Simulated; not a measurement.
**CH$_{6}$ClNSi$_{2}$: geometry relaxation**

- system: CH$_{6}$ClNSi$_{2}$
- method: RKS r2SCAN-D4/STO-3G

It belongs to a series of runs on one base structure; here: start relaxed.

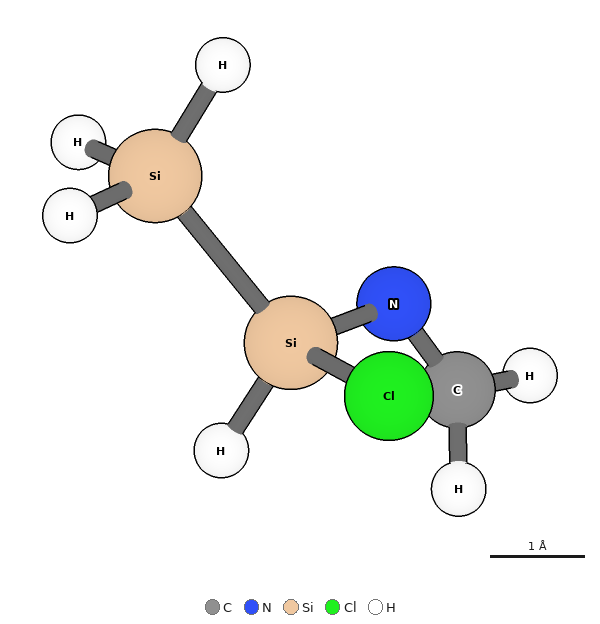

Fig. 1: The starting structure (ball-and-stick view, seen at a tilt). Bond lengths as drawn: Cl–Si 2.06 Å, C–H 1.13 to 1.15 Å, C–N 1.22 Å, H–Si 1.42 to 1.55 Å, N–Si 1.74 Å and Si–Si 2.39 Å.

Input file
```yaml
crystal:
  periodic: [false, false, false]
  atoms:
    - { symbol: C, position_ang: [-1.9302, 1.391, 0.3716] }
    - { symbol: "N", position_ang: [-0.9451, 0.7834, 0.7595] }
    - { symbol: Si, position_ang: [-0.0237, 0.0073, -0.494] }
    - { symbol: Si, position_ang: [1.7539, -1.3518, 0.346] }
    - { symbol: Cl, position_ang: [0.7943, 1.4297, -1.7441] }
    - { symbol: H, position_ang: [-2.6101, 1.9638, 1.1041] }
    - { symbol: H, position_ang: [-2.2799, 1.5348, -0.6885] }
    - { symbol: H, position_ang: [-0.903, -0.7571, -1.3217] }
    - { symbol: H, position_ang: [2.4249, -2.0043, -0.7213] }
    - { symbol: H, position_ang: [2.6751, -0.604, 1.1867] }
    - { symbol: H, position_ang: [1.1091, -2.4498, 1.2223] }
basis:
  gaussian: { orbitals: STO-3G }
hamiltonian:
  xc: r2scan
  dispersion: d4
relax:
  f_tol: 0.02
  max_steps: 40
scf:
  lower_state_search: "off"
```

Run on 1 thread of Intel Xeon @ 2.70GHz, 189 GiB of memory available, shared host.

Run as:
```bash
dft run input.yaml --threads 1 --pin off --max-ram 2048MiB --backend cpu --events-out ev --progress --plain --runs-dir out
```

Log
```
The last accepted step is kept in [file] (removed where the run ends without a failure and the disk answers)
Engine: dft, x86_64-unknown-linux-gnu
Functional definition: r2SCAN
  parameter k0 = 0.174
  parameter k1 = 0.065
  parameter a1 = 4.9479
  exchange = r2scan_x(k0 = k0, k1 = k1, a1 = a1)
  correlation = r2scan_c
these checks for a lower state are left out or cut short: stability, starts, cluster_reference, orbital_swaps, neighbouring_geometries, increment
574 factors; integrals over basis functions are off by at most 9.3e-6 eV
mean field evaluation 1: about -30545.7221 eV, gradient 3.1e1 eV
mean field evaluation 2: about -30542.7685 eV, gradient 4.6e1 eV
mean field evaluation 4: about -30548.9724 eV, gradient 1.1e0 eV
mean field evaluation 8: about -30548.9105 eV, gradient 1.0e-2 eV
mean field -30548.91048876 eV, -1122.6517536666 hartree, gradient 8.4e-6 eV, S^2 0.000000; 0 other end points of the search recorded, 0 dependent functions left out
the calculation of the forces begins
reference -30548.91049581 eV, -1122.6517539258 hartree; 32, 32 occupied and 11, 11 virtual orbitals, 574 factors
relax step   1: F+E_penalty+E_count = -30548.98368829 eV  Δ(F+E_penalty+E_count) = +0.000e0 eV  max|allowed force component| = 6.869e0 eV/Å  Δτ_max = 0.0000 Å  (12 SCF iters, accepted)
these checks for a lower state are left out or cut short: stability, starts, cluster_reference, orbital_swaps, neighbouring_geometries, increment
574 factors; integrals over basis functions are off by at most 1.3e-5 eV
mean field evaluation 16: about -30549.5952 eV, gradient 1.6e-1 eV
mean field -30549.52316665 eV, -1122.6742691638 hartree, gradient 1.7e-6 eV, S^2 0.000000; 0 other end points of the search recorded, 0 dependent functions left out
[... from here on the field's lines of each further geometry are left out, up to the last ...]
relax step   2: F+E_penalty+E_count = -30549.59691923 eV  Δ(F+E_penalty+E_count) = -6.132e-1 eV  max|allowed force component| = 1.483e0 eV/Å  Δτ_max = 0.1273 Å  (17 SCF iters, accepted)
relax step   3: F+E_penalty+E_count = -30549.54318829 eV  Δ(F+E_penalty+E_count) = +5.373e-2 eV  max|allowed force component| = 2.233e0 eV/Å  Δτ_max = 0.1655 Å  (16 SCF iters, rejected (line search))
relax step   4: F+E_penalty+E_count = -30549.70260146 eV  Δ(F+E_penalty+E_count) = -1.057e-1 eV  max|allowed force component| = 8.332e-1 eV/Å  Δτ_max = 0.0788 Å  (18 SCF iters, accepted)
relax step   5: F+E_penalty+E_count = -30549.73059211 eV  Δ(F+E_penalty+E_count) = -2.799e-2 eV  max|allowed force component| = 4.108e-1 eV/Å  Δτ_max = 0.0999 Å  (16 SCF iters, accepted)
relax step   6: F+E_penalty+E_count = -30549.75278064 eV  Δ(F+E_penalty+E_count) = -2.219e-2 eV  max|allowed force component| = 3.101e-1 eV/Å  Δτ_max = 0.1062 Å  (17 SCF iters, accepted)
relax step   7: F+E_penalty+E_count = -30549.76836560 eV  Δ(F+E_penalty+E_count) = -1.558e-2 eV  max|allowed force component| = 6.189e-1 eV/Å  Δτ_max = 0.1430 Å  (17 SCF iters, accepted)
relax step   8: F+E_penalty+E_count = -30549.79049345 eV  Δ(F+E_penalty+E_count) = -2.213e-2 eV  max|allowed force component| = 7.228e-1 eV/Å  Δτ_max = 0.1383 Å  (16 SCF iters, accepted)
relax step   9: F+E_penalty+E_count = -30549.84152048 eV  Δ(F+E_penalty+E_count) = -5.103e-2 eV  max|allowed force component| = 3.513e-1 eV/Å  Δτ_max = 0.2000 Å  (17 SCF iters, accepted)
relax step  10: F+E_penalty+E_count = -30549.87981074 eV  Δ(F+E_penalty+E_count) = -3.829e-2 eV  max|allowed force component| = 1.592e-1 eV/Å  Δτ_max = 0.2000 Å  (17 SCF iters, accepted)
relax step  11: F+E_penalty+E_count = -30549.88229598 eV  Δ(F+E_penalty+E_count) = -2.485e-3 eV  max|allowed force component| = 5.019e-1 eV/Å  Δτ_max = 0.2000 Å  (22 SCF iters, accepted)
relax step  12: F+E_penalty+E_count = -30549.90003622 eV  Δ(F+E_penalty+E_count) = -1.774e-2 eV  max|allowed force component| = 4.338e-1 eV/Å  Δτ_max = 0.1911 Å  (17 SCF iters, accepted)
relax step  13: F+E_penalty+E_count = -30549.85151034 eV  Δ(F+E_penalty+E_count) = +4.853e-2 eV  max|allowed force component| = 6.343e-1 eV/Å  Δτ_max = 0.1878 Å  (16 SCF iters, rejected (line search))
relax step  14: F+E_penalty+E_count = -30549.86277403 eV  Δ(F+E_penalty+E_count) = +3.726e-2 eV  max|allowed force component| = 2.858e0 eV/Å  Δτ_max = 0.0692 Å  (18 SCF iters, rejected (line search))
relax step  15: F+E_penalty+E_count = -30549.91592317 eV  Δ(F+E_penalty+E_count) = -1.589e-2 eV  max|allowed force component| = 1.213e-1 eV/Å  Δτ_max = 0.0345 Å  (18 SCF iters, accepted)
relax step  16: F+E_penalty+E_count = -30549.91922571 eV  Δ(F+E_penalty+E_count) = -3.303e-3 eV  max|allowed force component| = 1.128e-1 eV/Å  Δτ_max = 0.0647 Å  (17 SCF iters, accepted)
relax step  17: F+E_penalty+E_count = -30549.92018178 eV  Δ(F+E_penalty+E_count) = -9.561e-4 eV  max|allowed force component| = 9.335e-2 eV/Å  Δτ_max = 0.0204 Å  (18 SCF iters, accepted)
the calculation of the forces begins
reference -30549.84631630 eV, -1122.6861446946 hartree; 32, 32 occupied and 11, 11 virtual orbitals, 575 factors
relax step  18: F+E_penalty+E_count = -30549.92055169 eV  Δ(F+E_penalty+E_count) = -3.699e-4 eV  max|allowed force component| = 8.230e-2 eV/Å  Δτ_max = 0.0157 Å  (19 SCF iters, accepted)
these checks for a lower state are left out or cut short: stability, starts, cluster_reference, orbital_swaps, neighbouring_geometries, increment
575 factors; integrals over basis functions are off by at most 1.5e-5 eV
mean field -30549.84656631 eV, -1122.6861538820 hartree, gradient 1.6e-6 eV, S^2 0.000000; 0 other end points of the search recorded, 0 dependent functions left out
the calculation of the forces begins
reference -30549.84657326 eV, -1122.6861541376 hartree; 32, 32 occupied and 11, 11 virtual orbitals, 575 factors
relax step  19: F+E_penalty+E_count = -30549.92081982 eV  Δ(F+E_penalty+E_count) = -2.681e-4 eV  max|allowed force component| = 1.234e-2 eV/Å  Δτ_max = 0.0125 Å  (12 SCF iters, accepted)
```

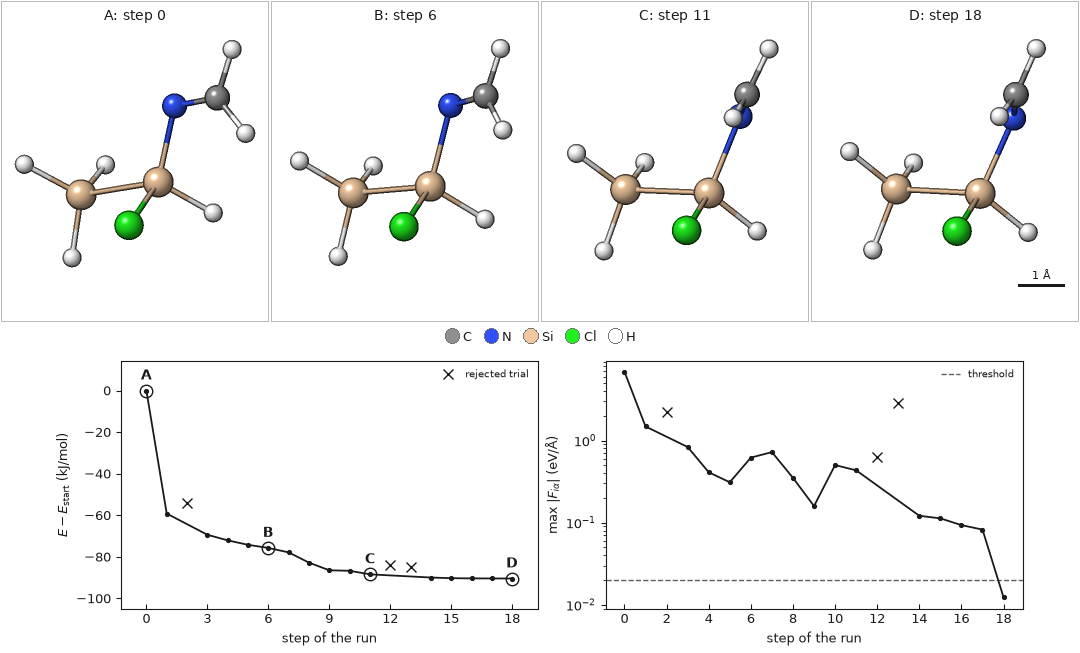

Fig. 2: Frames of the relaxation (ball-and-stick view, seen at a tilt) above the curves, on which the letters mark them (the first geometry is step 0 here and step 1 in the log).

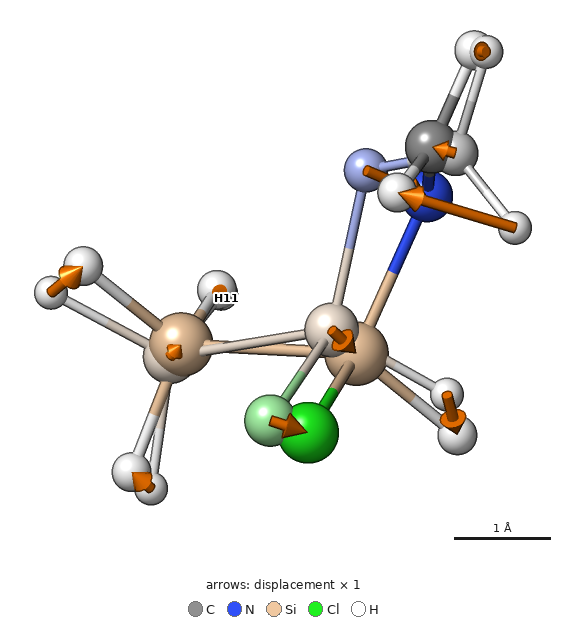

Fig. 3: Start (faint) and end (solid) with the displacements as orange arrows, at true length (ball-and-stick view, seen at a tilt). The two geometries are laid on each other by the best rigid fit. After 18 geometry steps the energy has fallen by 90.4 kJ/mol. The largest force component goes from 6.9 to 0.012 eV/Å. The line search rejected the trial steps at points 2, 12, 13 (counted from 0) and went back. The atom that moves furthest after the best rigid fit is H7 (1.36 Å). Largest moves by element: H 1.36 Å, N 0.80 Å, Si 0.43 Å, Cl 0.42 Å, C 0.26 Å. Among the contacts that change: Si3–Si4 2.390 → 2.266 Å, Si4–H11 1.546 → 1.446 Å, C1–N2 1.221 → 1.303 Å, N2–Si3 1.739 → 1.809 Å. Among the angles that change: H6–C1–H7 110.6° → 115.0°, N2–Si3–H8 109.3° → 105.8°, N2–Si3–Si4 113.2° → 110.2°. (Atoms are counted from 1 in the order of the input.)

```
Total energy: -30549.92082677 eV, -1122.6888829039 hartree
Atom 0 at    -1.723820     1.476829     0.492634 Å, force    -0.004139    -0.001382     0.006715 eV/Å
Atom 1 at    -1.422548     0.209620     0.487816 Å, force     0.001068     0.012336    -0.001028 eV/Å
Atom 2 at    -0.177700    -0.345575    -0.701533 Å, force    -0.000415    -0.001105    -0.009648 eV/Å
Atom 3 at     1.609993    -1.212536     0.387099 Å, force    -0.002137     0.000545    -0.000948 eV/Å
Atom 4 at     0.434459     1.237737    -1.988101 Å, force    -0.003248    -0.004919     0.004666 eV/Å
Atom 5 at    -2.482191     1.841524     1.214219 Å, force     0.002212    -0.002716    -0.002076 eV/Å
Atom 6 at    -1.293719     2.258309    -0.174183 Å, force     0.002751    -0.003648    -0.002095 eV/Å
Atom 7 at    -0.852201    -1.303637    -1.560326 Å, force     0.003424     0.001395     0.003023 eV/Å
Atom 8 at     2.550284    -1.748102    -0.570564 Å, force     0.001787    -0.000236    -0.003392 eV/Å
Atom 9 at     2.261394    -0.194050     1.177488 Å, force    -0.000237     0.004415     0.003943 eV/Å
Atom 10 at     1.161347    -2.277119     1.256052 Å, force    -0.001065    -0.004684     0.000839 eV/Å
Dipole moment:     0.041158    -0.268675     0.259916 e Å
Checks for a lower state left out: stability, starts, cluster_reference, orbital_swaps, neighbouring_geometries, increment
```

Trajectory as extended XYZ (Å, eV, eV/Å), 9 of the 19 frames kept, from step=1 to step=19
```
11
Properties=species:S:1:pos:R:3:forces:R:3 step=1 energy=-30548.98369
C    -1.9302    1.3910    0.3716   -6.8690   4.8186  -1.5106
N    -0.9451    0.7834    0.7595    4.6920  -2.7424   3.4959
Si   -0.0237    0.0073   -0.4940    2.9245  -2.8656   0.1775
Si    1.7539   -1.3518    0.3460   -2.5892  -0.2777   1.5566
Cl    0.7943    1.4297   -1.7441    0.4145   1.0247  -0.7860
H    -2.6101    1.9638    1.1041    0.7328  -0.7724  -0.6702
H    -2.2799    1.5348   -0.6885    0.0198  -0.0628   0.1282
H    -0.9030   -0.7571   -1.3217   -0.5252  -0.3557  -0.3739
H     2.4249   -2.0043   -0.7213    0.4074  -0.1917  -0.5686
H     2.6751   -0.6040    1.1867   -0.0866  -0.0618  -0.2604
H     1.1091   -2.4498    1.2223    0.8788   1.4868  -1.1885
11
Properties=species:S:1:pos:R:3:forces:R:3 step=3 energy=-30549.54319 accepted=F
C    -2.0065    1.3467    0.3996    0.4105   2.2327  -0.5584
N    -0.9394    0.6951    0.7933   -0.8319   0.0187   0.5017
Si    0.0485   -0.0902   -0.5024   -0.3162   0.1465  -0.8269
Si    1.6829   -1.3414    0.3631    0.6910  -0.0049  -0.1079
Cl    0.8475    1.4116   -1.7953   -0.1235  -0.1404   0.1656
H    -2.5868    1.9743    1.1640    0.3644  -1.1960  -0.6199
H    -2.2423    1.6879   -0.6784    0.0145  -0.8369   1.0760
H    -0.8569   -0.8643   -1.3461    0.0793   0.0120   0.0112
H     2.4299   -1.9729   -0.7081   -0.1088   0.0469   0.0888
H     2.5960   -0.5458    1.1510   -0.0423  -0.0094   0.0333
H     1.0925   -2.3579    1.1799   -0.1369  -0.2693   0.2366
11
Properties=species:S:1:pos:R:3:forces:R:3 step=5 energy=-30549.73059
C    -1.9372    1.4353    0.3959   -0.3100   0.2742  -0.2327
N    -0.9824    0.6401    0.7971   -0.1378   0.2959   0.2232
Si    0.0246   -0.1045   -0.5237   -0.0732  -0.1162  -0.2229
Si    1.6906   -1.3365    0.3681    0.0901  -0.0390  -0.0125
Cl    0.8116    1.4080   -1.7931   -0.0712   0.0008   0.0430
H    -2.5774    1.9473    1.1603    0.2139  -0.3175  -0.2214
H    -2.2230    1.6941   -0.6641    0.2555  -0.0426   0.4108
H    -0.8635   -0.8838   -1.3742    0.0152  -0.0394  -0.0274
H     2.4328   -1.9578   -0.7051    0.0298  -0.0089   0.0266
H     2.5822   -0.5286    1.1675   -0.0122   0.0074  -0.0076
H     1.1071   -2.3705    1.1917   -0.0001  -0.0147   0.0209
11
Properties=species:S:1:pos:R:3:forces:R:3 step=8 energy=-30549.79049
C    -1.8904    1.4870    0.3932    0.4906  -0.7228   0.3135
N    -1.1113    0.4980    0.7988   -0.5563   0.6750  -0.7075
Si   -0.0485   -0.1925   -0.5362    0.0601   0.0187   0.1476
Si    1.7009   -1.3255    0.3632   -0.0768   0.0060  -0.0024
Cl    0.6413    1.3706   -1.7992   -0.0227   0.0246  -0.0441
H    -2.5910    1.9129    1.1363   -0.0570   0.0995   0.0167
H    -1.9486    1.9598   -0.6202    0.1841  -0.1293   0.2199
H    -0.8914   -1.0139   -1.3953    0.0102  -0.0250   0.0812
H     2.5129   -1.9084   -0.6829   -0.0366   0.0333   0.0125
H     2.5218   -0.4549    1.1749   -0.0322  -0.0111  -0.0222
H     1.1696   -2.3901    1.1880    0.0368   0.0310  -0.0154
11
Properties=species:S:1:pos:R:3:forces:R:3 step=10 energy=-30549.87981
C    -1.8379    1.4987    0.4216    0.1496  -0.1592   0.0791
N    -1.2617    0.3526    0.6725   -0.1522   0.1572  -0.1461
Si   -0.0970   -0.2587   -0.5822   -0.0764   0.0043   0.0024
Si    1.6798   -1.2860    0.3742    0.0008  -0.0029   0.0328
Cl    0.5247    1.3189   -1.8644    0.0218   0.0262  -0.0652
H    -2.5868    1.8774    1.1454   -0.0167   0.0248  -0.0065
H    -1.6515    2.1661   -0.4535    0.0488  -0.0732   0.0845
H    -0.8723   -1.1533   -1.4293    0.0363  -0.0114   0.0396
H     2.5238   -1.8463   -0.6566   -0.0022   0.0091  -0.0008
H     2.4531   -0.3693    1.1791   -0.0124   0.0243  -0.0120
H     1.1912   -2.3572    1.2138    0.0026   0.0007  -0.0077
11
Properties=species:S:1:pos:R:3:forces:R:3 step=12 energy=-30549.90004
C    -1.7467    1.4803    0.4874    0.1291  -0.1798  -0.0829
N    -1.3611    0.2297    0.5476   -0.3217   0.4338  -0.2667
Si   -0.1592   -0.3219   -0.6941    0.2829   0.1043   0.3269
Si    1.6282   -1.2121    0.3813   -0.0437  -0.1288  -0.0688
Cl    0.4404    1.2696   -1.9754   -0.0485  -0.0260  -0.0254
H    -2.5357    1.8288    1.1933    0.2648  -0.0255  -0.0804
H    -1.3608    2.2585   -0.2268   -0.1910  -0.2788   0.2261
H    -0.8389   -1.2919   -1.5330   -0.0749   0.0351  -0.0291
H     2.5342   -1.7970   -0.5824    0.0044   0.0230   0.0257
H     2.3391   -0.2404    1.1806   -0.0541   0.0388  -0.0389
H     1.1258   -2.2604    1.2423    0.0525   0.0038   0.0136
11
Properties=species:S:1:pos:R:3:forces:R:3 step=15 energy=-30549.91592
C    -1.7509    1.4808    0.4861    0.0376   0.0477  -0.1111
N    -1.3861    0.2292    0.5298   -0.0405   0.1213  -0.0242
Si   -0.1525   -0.3192   -0.6817   -0.0030   0.0248   0.0394
Si    1.6305   -1.2292    0.3806   -0.0325  -0.0059   0.0107
Cl    0.4313    1.2693   -1.9762    0.0042  -0.0300   0.0294
H    -2.5133    1.8533    1.2023    0.0600  -0.1184   0.0035
H    -1.3763    2.2518   -0.2295    0.0062  -0.0883   0.0653
H    -0.8306   -1.2787   -1.5334   -0.0525  -0.0076  -0.0231
H     2.5521   -1.7965   -0.5783   -0.0252   0.0233  -0.0073
H     2.3148   -0.2368    1.1736    0.0254   0.0278   0.0218
H     1.1462   -2.2811    1.2472    0.0205   0.0053  -0.0045
11
Properties=species:S:1:pos:R:3:forces:R:3 step=17 energy=-30549.92018
C    -1.7250    1.4751    0.4948   -0.0297   0.0934  -0.0668
N    -1.4108    0.2121    0.4876   -0.0074  -0.0166   0.0297
Si   -0.1695   -0.3397   -0.7039   -0.0098  -0.0044  -0.0181
Si    1.6129   -1.2136    0.3883    0.0041  -0.0028  -0.0139
Cl    0.4323    1.2446   -1.9935    0.0106  -0.0050   0.0046
H    -2.4882    1.8315    1.2156    0.0136  -0.0090   0.0170
H    -1.3109    2.2641   -0.1766    0.0049  -0.0648   0.0398
H    -0.8486   -1.2977   -1.5598    0.0146   0.0043   0.0070
H     2.5459   -1.7658   -0.5676    0.0013   0.0053   0.0057
H     2.2762   -0.1986    1.1740   -0.0070  -0.0014  -0.0046
H     1.1509   -2.2691    1.2617    0.0048   0.0009  -0.0004
11
Properties=species:S:1:pos:R:3:forces:R:3 step=19 energy=-30549.92082
C    -1.7238    1.4768    0.4926   -0.0041  -0.0014   0.0067
N    -1.4225    0.2096    0.4878    0.0011   0.0123  -0.0010
Si   -0.1777   -0.3456   -0.7015   -0.0004  -0.0011  -0.0096
Si    1.6100   -1.2125    0.3871   -0.0021   0.0005  -0.0009
Cl    0.4345    1.2377   -1.9881   -0.0032  -0.0049   0.0047
H    -2.4822    1.8415    1.2142    0.0022  -0.0027  -0.0021
H    -1.2937    2.2583   -0.1742    0.0028  -0.0036  -0.0021
H    -0.8522   -1.3036   -1.5603    0.0034   0.0014   0.0030
H     2.5503   -1.7481   -0.5706    0.0018  -0.0002  -0.0034
H     2.2614   -0.1941    1.1775   -0.0002   0.0044   0.0039
H     1.1613   -2.2771    1.2561   -0.0011  -0.0047   0.0008
```

Summary

| quantity | value |
| --- | --- |
| outcome | converged |
| total energy | −30549.9208 eV |
| mean-field energy | −30549.8466 eV |
| largest force (length of the vector) at the end | 0.012 eV/Å |
| wall time | 61 s |
| peak memory | 0.16 GiB |
